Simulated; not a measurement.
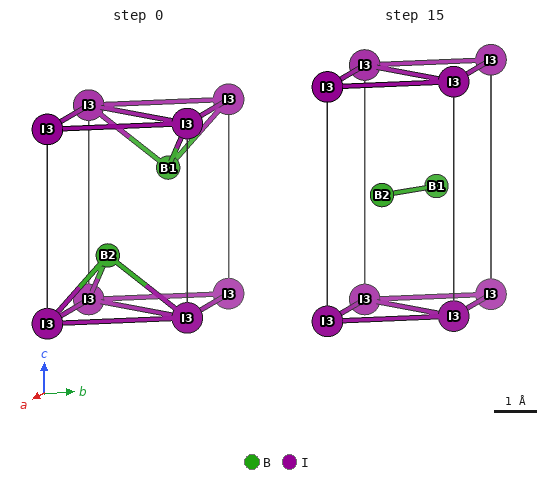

The structure of solid B₂I (a generated structure, set up in P-3m1) (coarse preliminary run) before (left) and after (right) a relaxation, at one scale.

The picture is a ball-and-stick view of the cell of the calculation, seen slightly off an axis.

Theory: DFT PBE, scalar-relativistic, plane waves, PAW. Set-up: plane-wave cutoff 420 eV; k-point mesh 6 × 6 × 4; occupations gaussian; smearing width 0.1 eV; no spin polarisation; cell and atoms relaxed; force threshold 0.04 eV/Å; at most 70 steps.

### Describe what moved and what it gained.

The largest moves relative to the cell, 1.15 Å, are those of B1 and B2. B1 goes along −c. I stays in place. Cell: a = b 3.474 → 3.136 Å (−9.7 %), c 4.773 → 5.758 Å (+20.6 %). Volume −1.7 %. Some distances before and after: B1–B2 2.770 → 1.811 Å, B1–I3 2.464 → 3.401 Å, I3–I3 3.474 → 3.136 Å. New near contacts form: B1–B2 (2.77 → 1.81 Å). Near contacts open: B1–I3 (2.46 → 3.40 Å), B2–I3 (2.46 → 3.40 Å). The space group (tolerance 0.01 Å) goes from P-3m1 (No. 164) to P6/mmm (No. 191). After 13 accepted moves (15 points after the start) the energy has fallen by 1196 meV per atom. The largest force component goes from 1.7 to 0.001 eV/Å. Pressure: −2.25 GPa at the start and 0.13 GPa at the end. The SCF was repeated twice at an unchanged geometry on a basis and grid sized afresh for the cell, which shifted the energy by 4.2 meV per atom at most.

The PBE cell relaxation behind this (3 atoms in its input) took 19 s on one thread of Arm Neoverse V2, with a peak memory of 0.31 GiB. Launch command: `dft run input.yaml --threads 1 --pin off --max-ram 2048MiB --backend cpu --events-out ev --progress --plain --runs-dir out`. The host was shared, so the time is rough. The program was a development build.
